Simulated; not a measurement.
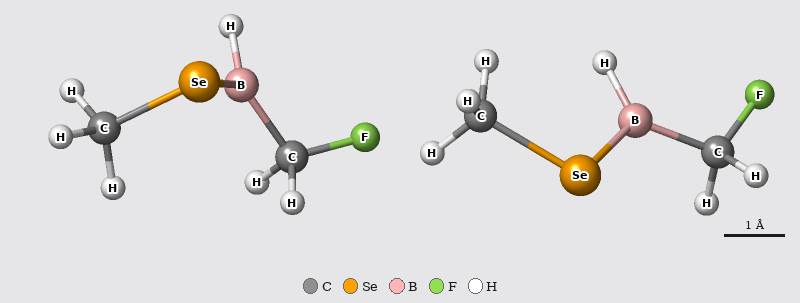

Two geometries of C2H6BFSe (coarse preliminary run), drawn at one scale. One is the start of a relaxation, the other its converged end. Style: ball-and-stick. Shown at a tilt.

Level of theory: RKS PBE-D4/def2-SVP. (force threshold 0.03 eV/Å; at most 200 steps)

Question: Which geometry has the lower energy?

Answer: The right one is the relaxed one. The start comes from a force field. The Se atom moves most after the best rigid fit: 1.71 Å. Largest moves by element: Se 1.71 Å, H 1.50 Å, F 0.82 Å, B 0.62 Å, C 0.46 Å. Some distances before and after: C–Se 1.881 → 1.971 Å, B–Se 1.999 → 1.913 Å, C–F 1.325 → 1.396 Å, C–H 1.153 → 1.105 Å. Among the angles between lasting bonds that change: C–Se–B 90.7° → 101.5°, B–C–H 103.7° → 113.5°, F–C–H 115.2° → 108.6°. Among other motions, groups turn about B–Se by about 85°, C–Se by about 50°, B–C by about 40°. Over 25 accepted moves (27 points after the start) the energy falls by 1.438 eV. Largest force component: 4 eV/Å at the start, 0.026 eV/Å at the end. The line search rejected the trial steps at points 21, 24 of the run, counted from 0. The forces were under the threshold at step 22 (counted from 0), but the run went on from there.

The run behind this (11 atoms in its input) took 36 s (wall time) on 4 threads of Arm Neoverse V1. Command: `dft run in.yaml --threads 4 --pin off --events-out ev --progress --plain --max-ram 10444MiB`. The host was shared with other jobs. The program was a development build.
